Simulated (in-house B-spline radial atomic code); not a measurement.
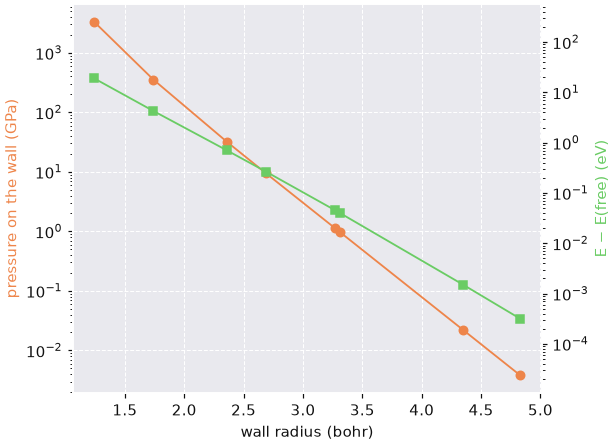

The helium ion He⁺ in the configuration 1s1 (high spin). It is put inside a hard spherical wall of varying radius. Method: non-relativistic PBE, spin-polarised, spherical fractional occupations, point nucleus, hard spherical wall, basis-set limit; computed with an in-house B-spline radial code. The plot shows the pressure on the wall (left axis) and the energy above the free species (right axis).

Q: How do pressure and energy grow as the wall closes in?

A: The pressure grows from 0.0038 GPa at 4.83 bohr through 1.1 GPa at 3.27 bohr to 3300 GPa at 1.24 bohr, and the energy above the free species from 0.000317 eV through 0.0455 eV to 19.1 eV. The pressure is −dE/dV with V = 4πR³/3.

Run times: 11 timed runs behind this took 0.01 to 0.02 s of wall time each (median 0.01 s), on one thread (processor not recorded).
